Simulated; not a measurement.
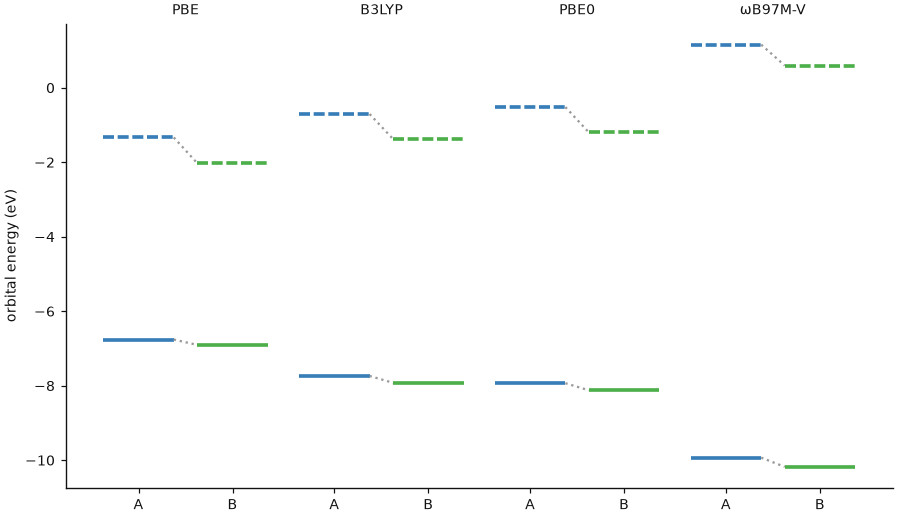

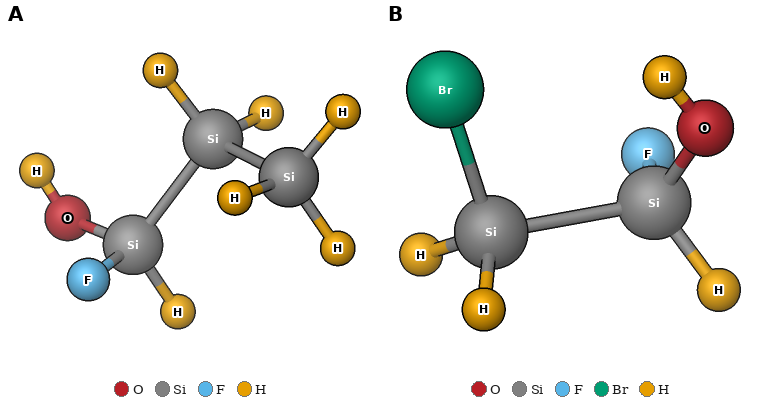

One change: A, Si₃H₇OF (SMILES O[Si@H](F)[SiH2][SiH3]), becomes B, Si₂H₄OBrF (SMILES O[Si@H](F)[SiH2]Br). SiH₃ on Si is replaced by Br. HOMO (solid) and LUMO (dashed) computed in def2-TZVPP at PBE0-D4/def2-TZVP geometries, both minima by their frequencies, gas phase. Empty levels above zero depend strongly on the basis.

**What does the change do to HOMO and LUMO?**

PBE: the HOMO falls by 0.14 eV, the LUMO falls by 0.69 eV, and the separation goes from 5.43 to 4.88 eV. B3LYP: the HOMO falls by 0.18 eV, the LUMO falls by 0.67 eV, and the separation goes from 7.03 to 6.55 eV. PBE0: the HOMO falls by 0.19 eV, the LUMO falls by 0.68 eV, and the separation goes from 7.42 to 6.92 eV. ωB97M-V: the HOMO falls by 0.25 eV, the LUMO falls by 0.56 eV, and the separation goes from 11.09 to 10.78 eV.

**Do the functionals agree on the effect?**

They agree on the direction for both levels; the HOMO shift lies between −0.25 and −0.14 eV and the LUMO shift between −0.69 and −0.56 eV, while the separations themselves differ by up to 5.9 eV between functionals.

Known limits of this run: one conformer of each flexible molecule.
